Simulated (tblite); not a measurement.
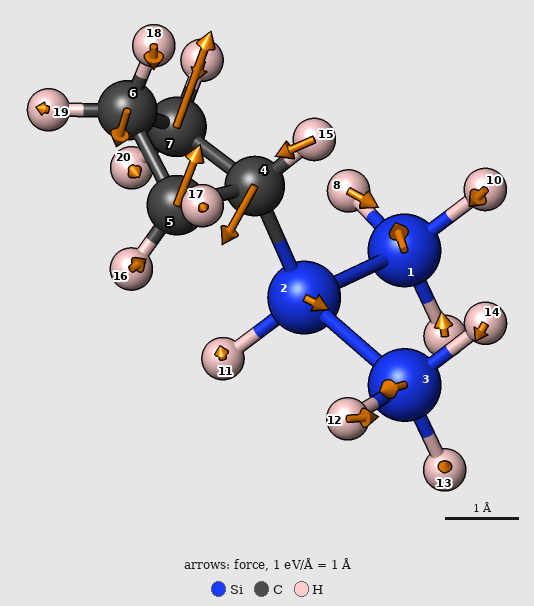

Starting geometry of C$_{4}$H$_{14}$Si$_{3}$ with the computed forces as orange arrows. Style: ball-and-stick. Shown from a free direction.

All numbers below come from tblite 0.8.0, GFN2-xTB geometry optimisation, gas phase. 

Question: Is this structure relaxed? If not, where do the atoms go?

Answer: It isn't relaxed: the largest force vector, on a C atom, is 1.54 eV/Å. The final displacements have little in common with the starting forces (cosine between the two patterns 0.18). After 75 geometry steps the energy has fallen by 6.41 kcal/mol. The atom that moves furthest after the best rigid fit is an H atom (0.54 Å). Largest moves by element: H 0.54 Å, C 0.21 Å, Si 0.21 Å. Among the contacts that change: H–Si 1.493 → 1.466 Å, Si–Si 2.301 → 2.323 Å, C–C 1.551 → 1.535 Å, C–H 1.107 → 1.093 Å. Bond angles that change, for instance: Si–Si–Si 104.1° → 117.7°, C–Si–H 110.2° → 103.6°, Si–Si–H 109.4° → 114.9°. Cost: 0.56 s on 1 thread of Arm Neoverse V2 (shared host).
